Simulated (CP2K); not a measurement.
# Formylacetonitrile: O 1s absorption

The O K edge of one free molecule of formylacetonitrile (C₃H₃NO), computed by linear-response time-dependent DFT in CP2K (PBE with 45 % exact exchange, aug-cc-pVDZ basis) at a relaxed geometry; the core level is corrected by the GW2X method. Each line is drawn as a Gaussian of 0.6 eV full width. The dashed line marks the ionisation threshold.

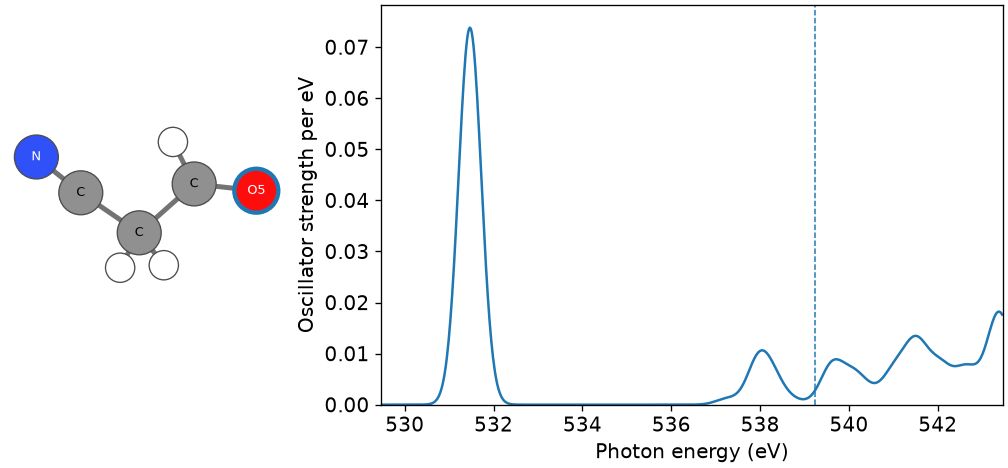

The first maximum lies at 531.5 eV, 7.8 eV below the threshold at 539.2 eV. Vibrations and relativity are left out; lines and thresholds can be off by up to about 3 eV. Lines above the threshold stand for a continuum and depend on the basis set.

Run time: 15 s on 2 threads of Arm Neoverse V1, shared host (CP2K, core-level spectrum, PBEh(45%), all-electron, C3H3NO, 8 atoms, basis aug-cc-pVDZ).
